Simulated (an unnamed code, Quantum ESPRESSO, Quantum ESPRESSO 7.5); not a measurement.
**Evanescent states of BeS, zinc blende type, lattice constant set to 5.065 Å**

How good a tunnel barrier is BeS, zinc blende type, lattice constant set to 5.065 Å?

Main program and level: Quantum ESPRESSO 7.5; plane-wave DFT, PBE, SG15 norm-conserving pseudopotentials (cross-check by the unnamed code with PAW datasets).

The structure was built from a prototype and need not be the compound's stable phase.

### Step 1. The structure

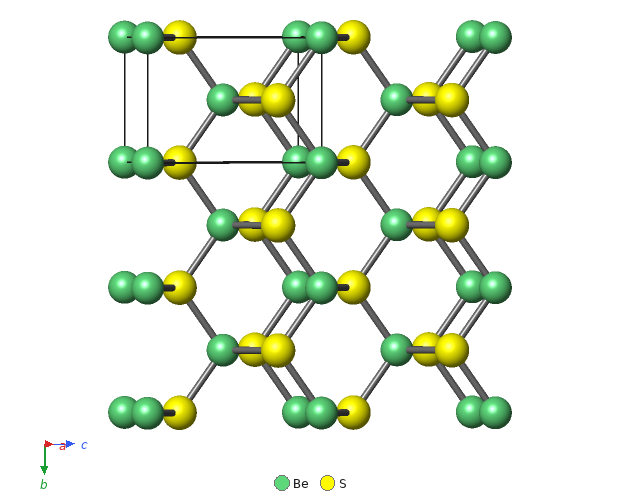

Start, viewed from the side, with the c axis across the page; beryllium green, sulfur yellow. 1×3×2 cells are drawn. Some periodic images of atoms are drawn too.

### Step 2. Self-consistent run

pwcond needs a cell whose third axis lies along the current and stands perpendicular to the other two.

File scf.in:

```
&control
  prefix = 'scf'
  outdir = './out'
  pseudo_dir = './pseudo'
  calculation = 'scf'
  tprnfor = .true.
/
&system
  ibrav = 0
  nat = 4
  ntyp = 2
  ecutwfc = 60
  ecutrho = 240
  occupations = 'fixed'
  nbnd = 14
/
&electrons
  conv_thr = 1e-09
  mixing_beta = 0.6
  electron_maxstep = 120
/
ATOMIC_SPECIES
  Be  9.0122  Be_ONCV_PBE-1.2.upf
  S   32.0600  S_ONCV_PBE-1.2.upf
CELL_PARAMETERS angstrom
  3.58149584670986 0.00000000000000 0.00000000000000
  0.00000000000000 3.58149584670986 0.00000000000000
  0.00000000000000 0.00000000000000 5.06500000000000
ATOMIC_POSITIONS crystal
  Be  0.000000000000 0.000000000000 0.000000000000
  S   0.500000000000 0.000000000000 0.250000000000
  Be  0.500000000000 0.500000000000 0.500000000000
  S   0.000000000000 0.500000000000 0.750000000000
K_POINTS automatic
  8 8 6 0 0 0
```

Run with:

```sh
> OMP_NUM_THREADS=1 mpirun -n 2 pw.x -nk 2 -in scf.in > scf.out
```

The program printed:

```text
Program PWSCF v.7.5 starts
[citation notice left out]

     Parallel version (MPI & OpenMP), running on       2 processor cores
     Number of MPI processes:                 2
     Threads/MPI process:                     1

     MPI processes distributed on     1 nodes
[...]
Current dimensions of program PWSCF are:
     Max number of different atomic species (ntypx) = 10
     Max number of k-points (npk) =  40000
     Max angular momentum in pseudopotentials (lmaxx) =  4
     Found identity + ( -0.5000 -0.5000 -0.5000) symmetry
     This is a supercell, fractional translations are disabled
     Message from routine setup:
     using ibrav=0 with symmetry is DISCOURAGED, use correct ibrav instead

     K-points division:     npool     =       2
     Subspace diagonalization in iterative solution of the eigenvalue problem:
     a serial algorithm will be used

     G-vector sticks info
     --------------------
     sticks:   dense  smooth     PW     G-vecs:    dense   smooth      PW
     Sum         877     877    261                27523    27523    4501

     Using Slab Decomposition

     bravais-lattice index     =            0
     lattice parameter (alat)  =       6.7680  a.u.
     unit-cell volume          =     438.4347 (a.u.)^3
     number of atoms/cell      =            4
     number of atomic types    =            2
     number of electrons       =        20.00
     number of Kohn-Sham states=           14
     kinetic-energy cutoff     =      60.0000  Ry
     charge density cutoff     =     240.0000  Ry
     scf convergence threshold =      1.0E-09
     mixing beta               =       0.6000
     number of iterations used =            8  plain     mixing
     Exchange-correlation= PBE
                           (   1   4   3   4   0   0   0)

     celldm(1)=   6.768046  celldm(2)=   0.000000  celldm(3)=   0.000000
     celldm(4)=   0.000000  celldm(5)=   0.000000  celldm(6)=   0.000000

     crystal axes: (cart. coord. in units of alat)
               a(1) = (   1.000000   0.000000   0.000000 )
               a(2) = (   0.000000   1.000000   0.000000 )
               a(3) = (   0.000000   0.000000   1.414214 )

     reciprocal axes: (cart. coord. in units 2 pi/alat)
               b(1) = (  1.000000  0.000000  0.000000 )
               b(2) = (  0.000000  1.000000  0.000000 )
               b(3) = (  0.000000  0.000000  0.707107 )

     PseudoPot. # 1 for Be read from file:
     ./pseudo/Be_ONCV_PBE-1.2.upf
     Pseudo is Norm-conserving, Zval =  4.0
     Generated using ONCVPSP code by D. R. Hamann
     Using radial grid of  602 points,  4 beta functions with:
                l(1) =   0
                l(2) =   0
                l(3) =   1
                l(4) =   1

     PseudoPot. # 2 for S  read from file:
     ./pseudo/S_ONCV_PBE-1.2.upf
     Pseudo is Norm-conserving, Zval =  6.0
     Generated using ONCVPSP code by D. R. Hamann
     Using radial grid of  602 points,  4 beta functions with:
                l(1) =   0
                l(2) =   0
                l(3) =   1
                l(4) =   1

     atomic species   valence    mass     pseudopotential
     Be                4.00     9.01220     Be( 1.00)
     S                 6.00    32.06000     S ( 1.00)

      8 Sym. Ops. (no inversion) found

   Cartesian axes

     site n.     atom                  positions (alat units)
         1        Be     tau(   1) = (   0.0000000   0.0000000   0.0000000  )
         2        S      tau(   2) = (   0.5000000   0.0000000   0.3535534  )
         3        Be     tau(   3) = (   0.5000000   0.5000000   0.7071068  )
         4        S      tau(   4) = (   0.0000000   0.5000000   1.0606602  )

     number of k points=    60
                       cart. coord. in units 2pi/alat
        k(    1) = (   0.0000000   0.0000000   0.0000000), wk =   0.0052083
        k(    2) = (   0.0000000   0.0000000   0.1178511), wk =   0.0104167
        k(    3) = (   0.0000000   0.0000000   0.2357023), wk =   0.0104167
        k(    4) = (   0.0000000   0.0000000  -0.3535534), wk =   0.0052083
        k(    5) = (   0.0000000   0.1250000   0.0000000), wk =   0.0208333
        k(    6) = (   0.0000000   0.1250000   0.1178511), wk =   0.0416667
        k(    7) = (   0.0000000   0.1250000   0.2357023), wk =   0.0416667
        k(    8) = (   0.0000000   0.1250000  -0.3535534), wk =   0.0208333
        k(    9) = (   0.0000000   0.2500000   0.0000000), wk =   0.0208333
        k(   10) = (   0.0000000   0.2500000   0.1178511), wk =   0.0416667
[...]
k(   60) = (  -0.5000000  -0.5000000  -0.3535534), wk =   0.0052083

     Dense  grid:    27523 G-vectors     FFT dimensions: (  36,  36,  48)

     Estimated max dynamical RAM per process >      44.72 MB

     Estimated total dynamical RAM >      82.71 MB

     Initial potential from superposition of free atoms

     starting charge      19.9296, renormalised to      20.0000
     Starting wfcs are random

     total cpu time spent up to now is        0.8 secs

     per-process dynamical memory:    41.7 Mb

     Self-consistent Calculation

     iteration #  1     ecut=    60.00 Ry     beta= 0.60
     Davidson diagonalization with overlap
     ethr =  1.00E-02,  avg # of iterations =  9.0

     Threshold (ethr) on eigenvalues was too large:
     Diagonalizing with lowered threshold

     Davidson diagonalization with overlap
     ethr =  3.46E-04,  avg # of iterations =  3.2

     total cpu time spent up to now is        7.3 secs

     total energy              =     -94.41359844 Ry
     estimated scf accuracy    <       0.07572338 Ry

     iteration #  2     ecut=    60.00 Ry     beta= 0.60
[...]
total energy              =     -94.42133033 Ry
     estimated scf accuracy    <       0.00712404 Ry

     iteration #  3     ecut=    60.00 Ry     beta= 0.60
[...]
total energy              =     -94.42194690 Ry
     estimated scf accuracy    <       0.00061778 Ry

     iteration #  4     ecut=    60.00 Ry     beta= 0.60
[...]
c_bands:  1 eigenvalues not converged
[...]
total energy              =     -94.42198740 Ry
     estimated scf accuracy    <       0.00002917 Ry

     iteration #  5     ecut=    60.00 Ry     beta= 0.60
[...]
total energy              =     -94.42199629 Ry
     estimated scf accuracy    <       0.00000750 Ry

     iteration #  6     ecut=    60.00 Ry     beta= 0.60
[...]
total energy              =     -94.42199699 Ry
     estimated scf accuracy    <       0.00000042 Ry

     iteration #  7     ecut=    60.00 Ry     beta= 0.60
[...]
total energy              =     -94.42199715 Ry
     estimated scf accuracy    <       0.00000080 Ry

     iteration #  8     ecut=    60.00 Ry     beta= 0.60
[...]
total energy              =     -94.42199723 Ry
     estimated scf accuracy    <       0.00000003 Ry

     iteration #  9     ecut=    60.00 Ry     beta= 0.60
[...]
End of self-consistent calculation

          k = 0.0000 0.0000 0.0000 (  3483 PWs)   bands (ev):

   -95.2875 -95.2875  -8.6939  -6.9943  -0.2035   1.9645   1.9645   4.1930
     4.1930   4.1930   7.5767   9.0300   9.2111   9.9033

          k = 0.0000 0.0000 0.1179 (  3447 PWs)   bands (ev):

   -95.2875 -95.2875  -8.6058  -7.1481   0.0542   2.0702   2.0702   3.7395
     3.9634   3.9634   7.7530   9.3651   9.3659   9.9239

          k = 0.0000 0.0000 0.2357 (  3464 PWs)   bands (ev):

   -95.2875 -95.2875  -8.3521  -7.5255   0.7420   2.3781   2.3781   2.7622
     3.4349   3.4349   8.2008   9.2134   9.8497  10.5863

          k = 0.0000 0.0000-0.3536 (  3432 PWs)   bands (ev):

   -95.2875 -95.2875  -7.9680  -7.9680   1.6956   1.6956   2.8568   2.8568
     2.8568   2.8568   8.7352   8.7352  10.5516  10.5516

          k = 0.0000 0.1250 0.0000 (  3457 PWs)   bands (ev):

   -95.2875 -95.2875  -8.5951  -6.9875  -0.0959   1.5051   2.0648   3.5114
     3.9262   4.1503   8.0313   9.3712   9.7630  10.0243

          k = 0.0000 0.1250 0.1179 (  3454 PWs)   bands (ev):

   -95.2875 -95.2875  -8.5099  -7.1284   0.0809   1.6871   2.1666   2.9285
     3.9447   4.0237   8.1974   9.3804   9.9083  10.1922

[...]
highest occupied, lowest unoccupied level (ev):     4.1930    7.5766

!    total energy              =     -94.42199724 Ry
     estimated scf accuracy    <          6.4E-10 Ry

     The total energy is the sum of the following terms:
     one-electron contribution =     -32.29291738 Ry
     hartree contribution      =      13.01445941 Ry
     xc contribution           =     -17.28284240 Ry
     ewald contribution        =     -57.86069687 Ry

     convergence has been achieved in   9 iterations

     Forces acting on atoms (cartesian axes, Ry/au):

     atom    1 type  1   force =     0.00000000    0.00000000    0.00000000
     atom    2 type  2   force =     0.00000000    0.00000000    0.00000076
     atom    3 type  1   force =     0.00000000    0.00000000    0.00000000
     atom    4 type  2   force =     0.00000000    0.00000000   -0.00000076

     Total force =     0.000001     Total SCF correction =     0.000000
     SCF correction compared to forces is large: reduce conv_thr to get better values

[...]
=------------------------------------------------------------------------------=
   JOB DONE.
=------------------------------------------------------------------------------=
```

Wall time 23 s (2 MPI ranks of Arm Neoverse V1, shared host); peak memory 0.17 GiB; 46 s of CPU time.

This step gave:

```
free energy                          : -1284.6767 eV
valence top, on the run's zero       : 4.193 eV
conduction bottom, on the run's zero : 7.577 eV
gap by band count                    : 3.384 eV
```

The run needed 9 iterations to bring the estimated error under 1e-09 Ry.

(Continued in part 2 of 4.)

[Logs are printed without paths, hosts, clocks, repeated set-up lines and the standing remarks that a program may print on its own settings, such as how far it seeks lower states.]

[Hosts, paths, dates, database ids (printed as entryN), source tags and the programs' standing remarks are cut or masked in the printed files.]

[Maps of the electrostatic potential energy from the unnamed code leave out the sawtooth potential of an applied field or a dipole correction, so their vacuum need not be flat; planar profiles and work functions include it.]
